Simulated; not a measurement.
System: RbHfAlSi2Ru2F4 (interface cell), 11 atoms in the cell.

```xyz
11
Lattice="3.9156 -0.0143 -0.0589 -0.0143 3.8749 -0.0342 -0.1776 -0.1033 12.0911" Properties=species:S:1:pos:R:3 pbc="T T T"
Rb    3.8068    2.2331    3.6554
Al    1.9822    0.2809    0.8208
F     0.0299    0.3652    0.9181
F     1.7593    2.1968    0.8509
F     2.0645    0.2565    2.5283
F     1.7926    0.1722    5.0746
Hf    1.6713    0.6382    9.6445
Ru    3.7619    0.5442    6.9637
Ru    1.7446    2.6556    7.1640
Si    3.5994    2.4884   11.1618
Si   -0.1313    2.4979    8.4848
```

Method: DFT with r2SCAN, PAW plane waves, no spin polarisation, 5×5×2 k mesh, 500 eV cutoff, cold smearing of 0.011 eV.

What does the calculation give for the electronic structure?

It is a metal. The density of states at the Fermi level is about 7.8 per eV and cell (mean within 0.25 eV), or 0.71 per atom. By projected weight, the states within 0.3 eV of the Fermi level are Ru 4d (60 %), Hf 5d (15 %) and Si 3p (15 %). Over the range shown, the centre of the Ru 4d weight lies 1.5 eV below the Fermi level, and about 75 % of the shell is filled. The tallest peak in the window is at −4.4 eV; by projected weight it is F 2p (70 %) and Ru 4d (15 %).

The atoms aren't at rest in this cell (largest force 4.1 eV/Å), so the relaxed material can differ. Spin-orbit coupling is left out, which matters for Hf.

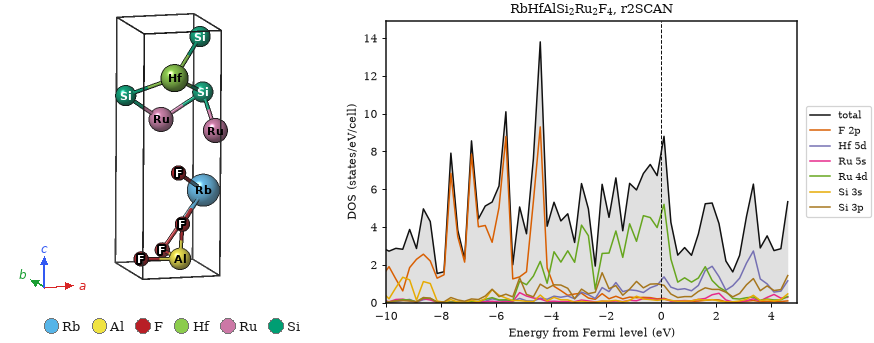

Density of states, beside the structure. Energies are counted from the Fermi level. The partial curves are projected on Löwdin-orthogonalised atomic shells.

Cost: the run behind this (11 atoms in its input) took 1.7 min of wall time on 2 threads (processor not recorded). The program was a development build.
